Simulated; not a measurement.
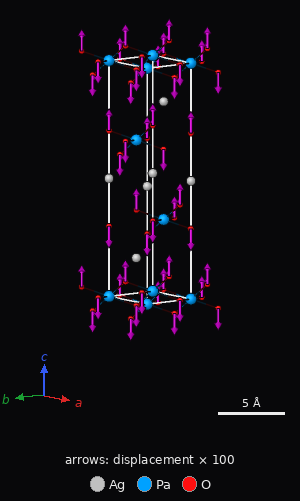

This is a relaxation of crystalline PaAgO2 (built on the NaFeO2 type) (coarse preliminary run). The starting structure is drawn; purple arrows show the displacements (the part carried along by the change of the cell is left out), magnified 100 times.

The picture is a ball-and-stick view of the conventional cell (3 times the calculation's cell), seen from a free direction. Lengths and directions refer to the drawn axes.

Case: volume 17.714 Å^3/atom.

All numbers below come from an electronic-structure code, DFT PBEsol, scalar-relativistic, plane waves, PAW. (plane-wave cutoff 420 eV; k-point mesh 6 × 6 × 6; occupations gaussian; smearing width 0.05 eV; collinear spin; cell relaxed at fixed volume; force threshold 0.04 eV/Å; at most 40 steps)

**Atoms of which element are displaced furthest, and by how much?**

Oxygen: up to 0.018 Å, against 0.000 Å for silver.

**What happened in the run?**

The energy falls by 15.0 meV per atom in 2 accepted moves (3 points after the start). The largest force component goes from 0.41 to 0.0034 eV/Å. Pressure: 2.77 GPa at the start and −2.38 GPa at the end. The SCF was repeated once at an unchanged geometry on a basis and grid sized afresh for the cell, which shifted the energy by 0.6 meV per atom at most. The largest moves relative to the cell, 0.018 Å, are those of O atoms. Ag and Pa stay in place. The drawn cell changes at constant volume: a = b 3.625 → 3.690 Å (+1.8 %), c 18.674 → 18.029 Å (−3.5 %). Near-neighbour distances that change, for instance: O–Pa 2.199 → 2.233 Å. The space group stays R-3m (No. 166). The program noted that the starting moments weren't kept.

Time and hardware: a run of the PBEsol fixed-volume relaxation behind this (4 atoms in its input) took 8.7 s of wall time on 4 threads (processor not recorded). Command: `dft run input.yaml --threads 4 --pin off --max-ram 4096MiB --backend cpu --events-out ev --progress --plain --runs-dir out`. The program was a development build.
